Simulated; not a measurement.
# How methods differ on C4F6 (SMILES FC1=C(F)C(F)(F)C1(F)F)

The species is C4F6 (10 atoms), meant as a singlet with charge 0. SMILES: `FC1=C(F)C(F)(F)C1(F)F`. Geometry: optimised at r2SCAN/def2-SVP.

```xyz
10

F    -0.0717   -2.3316    0.7701
C    -0.0871   -1.1188    0.2811
C    -0.6117   -0.5412   -0.8193
F    -1.3150   -0.9626   -1.8381
C    -0.0968    0.8298   -0.4791
F    -1.0214    1.7740   -0.2242
F     0.8141    1.3562   -1.3186
C     0.5128    0.1586    0.7996
F     0.0206    0.6268    1.9615
F     1.8561    0.2089    0.8671
```

Each level gives the dissociation energy of the F9–C8 bond into doublet F and doublet C4F5 (shapes relaxed at r2SCAN/def2-SVP, no zero-point term) (eV). The values are calculated.

| level | kind | program | value (eV) | less CCSD(T)/def2-SVP | CPU time (all runs) |
| --- | --- | --- | --- | --- | --- |
| SVWN5/def2-SVP | LDA | unnamed code | 6.37 | +1.44 | 3.2 s |
| BLYP/def2-SVP | GGA | unnamed code | 5.10 | +0.17 | 5.6 s |
| r2SCAN/def2-SVP | meta-GGA | unnamed code | 5.04 | +0.11 | 10 s |
| B3LYP/def2-SVP | global hybrid | unnamed code | 5.03 | +0.10 | 6.9 s |
| wB97M-V/def2-SVP | range-separated hybrid | unnamed code | 5.36 | +0.43 | 23 s |
| B2PLYP/def2-SVP | double hybrid | unnamed code | 5.08 | +0.15 | 11 s |
| RPA@PBE/def2-SVP | RPA | unnamed code | 4.50 | -0.43 | 9.8 s |
| MP2/def2-SVP | perturbation theory | unnamed code | 5.54 | +0.61 | 5.3 s |
| CCSD(T)/def2-SVP | coupled cluster or CI | unnamed code | 4.93 | 0.00 | 3.1 min |

Differences are taken from CCSD(T)/def2-SVP for orientation; it has basis-set and higher-order errors of its own. The values span 4.50 to 6.37 eV. Spin contamination of the reference (⟨S²⟩ at least 0.1 too high) touches MP2/def2-SVP, CCSD(T)/def2-SVP. Measured bond enthalpies also hold zero-point and thermal terms, a few tenths of an eV less. CPU times are rough (shared hosts): they show what a rung costs within a factor of a few.

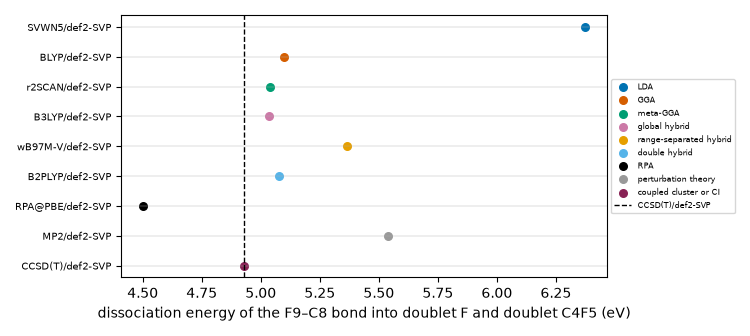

The values of the table, level by level.

Hardware for the timed runs behind this: 8 threads of AMD EPYC 9R45 (Zen 5). The machines were shared with other jobs. The program was a development build.
